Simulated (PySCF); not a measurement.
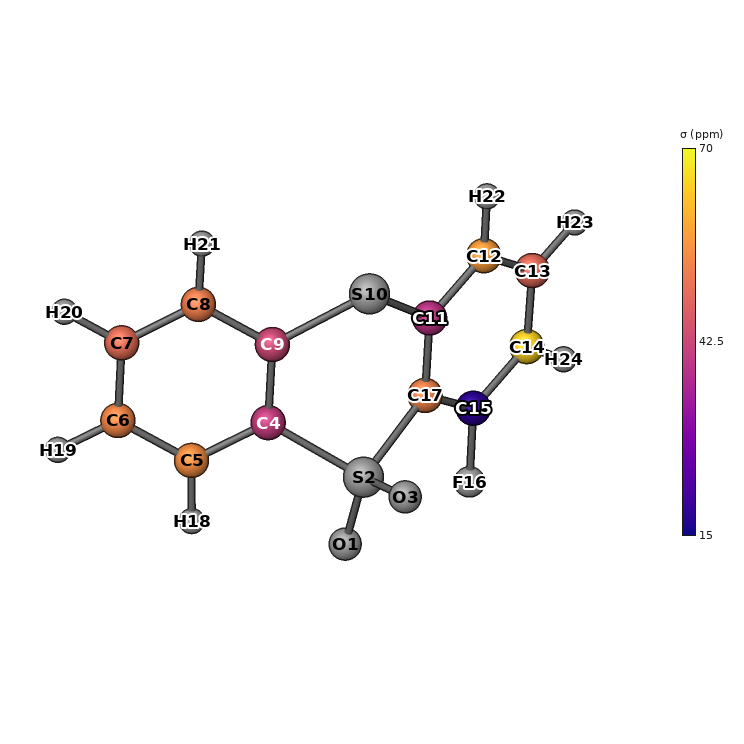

Atoms are coloured by their isotropic NMR shieldings (C only, the others grey). Computed geometry: GFN2-xTB optimisation. No frequency run is at hand to confirm it as a minimum. Properties computed with GIAO PBE0/pcSseg-1 NMR shielding, non-relativistic, gas phase (PySCF 2.14.0).

Give the isotropic NMR shieldings of the C atoms atom by atom.

```
atom  σ (ppm)
  C4     40.9
  C5     55.5
  C6     54.1
  C7     50.3
  C8     52.9
  C9     43.1
 C11     39.3
 C12     57.6
 C13     49.6
 C14     65.0
 C15     18.1
 C17     53.5
```

Run time: the PBE0/pcSseg-1 NMR shielding run behind this (24 atoms in its input) took 75 s (wall time) on one thread of Arm Neoverse N1, with a peak memory of 0.78 GiB. The host was shared with other jobs.
